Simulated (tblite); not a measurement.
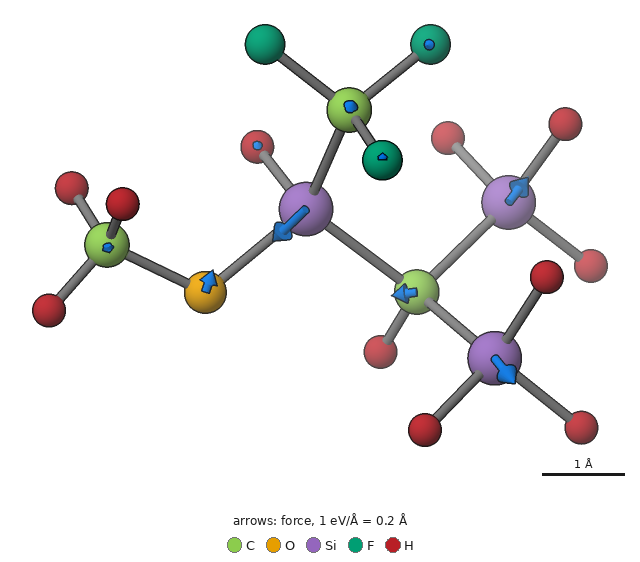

Starting geometry of C3H11F3OSi3 with the computed forces as blue arrows. Style: ball-and-stick. Shown at a tilt.

Level of theory: GFN2-xTB geometry optimisation, gas phase (tblite). 

### Is this structure relaxed? If not, where do the atoms go?

It isn't relaxed: the largest force vector, on a Si atom, is 3.64 eV/Å. The final displacements have little in common with the starting forces (cosine between the two patterns 0.17). The atom that moves furthest after the best rigid fit is an H atom (0.57 Å). By element the largest moves are H 0.57 Å, F 0.36 Å, Si 0.33 Å, O 0.28 Å, C 0.23 Å. Near-neighbour distances that change, for instance: C–Si 1.815 → 1.919 Å, C–Si 1.857 → 1.955 Å, C–Si 1.828 → 1.909 Å, O–Si 1.674 → 1.613 Å. Bond angles that change, for instance: C–Si–H 105.3° → 119.3°, C–O–Si 118.3° → 132.1°, O–Si–H 103.4° → 112.8°. Over 99 geometry steps the energy falls by 0.661 eV. The run took 1.9 s on 1 thread of Arm Neoverse N1, on a shared host.
